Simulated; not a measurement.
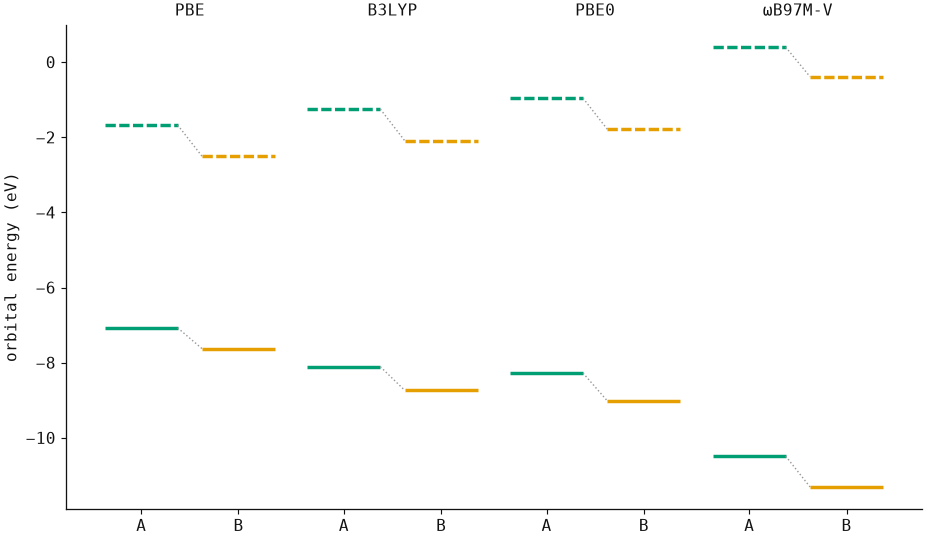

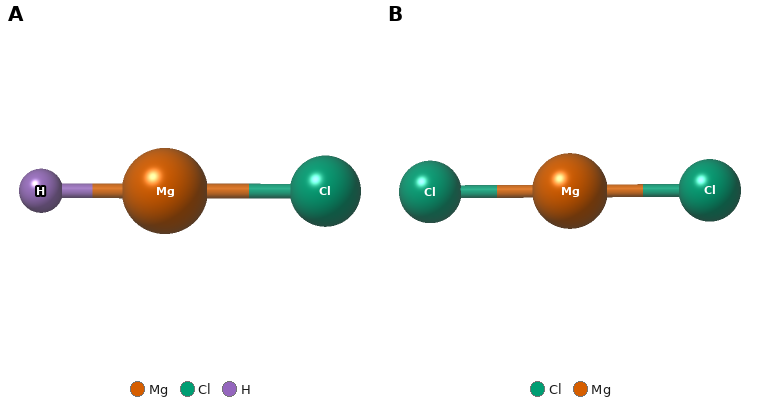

One change: A, MgHCl (SMILES [MgH][Cl]), becomes B, MgCl₂ (SMILES [Cl][Mg][Cl]). H on Mg is replaced by Cl. HOMO (solid) and LUMO (dashed) computed in def2-TZVPP at PBE0-D4/def2-TZVP geometries, both minima by their frequencies, gas phase. Empty levels above zero depend strongly on the basis.

Question: What does the change do to HOMO and LUMO?

Answer: PBE: the HOMO falls by 0.55 eV, the LUMO falls by 0.83 eV, and the separation goes from 5.40 to 5.12 eV. B3LYP: the HOMO falls by 0.63 eV, the LUMO falls by 0.84 eV, and the separation goes from 6.86 to 6.64 eV. PBE0: the HOMO falls by 0.74 eV, the LUMO falls by 0.83 eV, and the separation goes from 7.32 to 7.23 eV. ωB97M-V: the HOMO falls by 0.82 eV, the LUMO falls by 0.79 eV, and the separation goes from 10.89 to 10.92 eV.

Question: Do the functionals agree on the effect?

Answer: They agree on the direction for both levels; the HOMO shift lies between −0.82 and −0.55 eV and the LUMO shift between −0.84 and −0.79 eV, while the separations themselves differ by up to 5.8 eV between functionals.
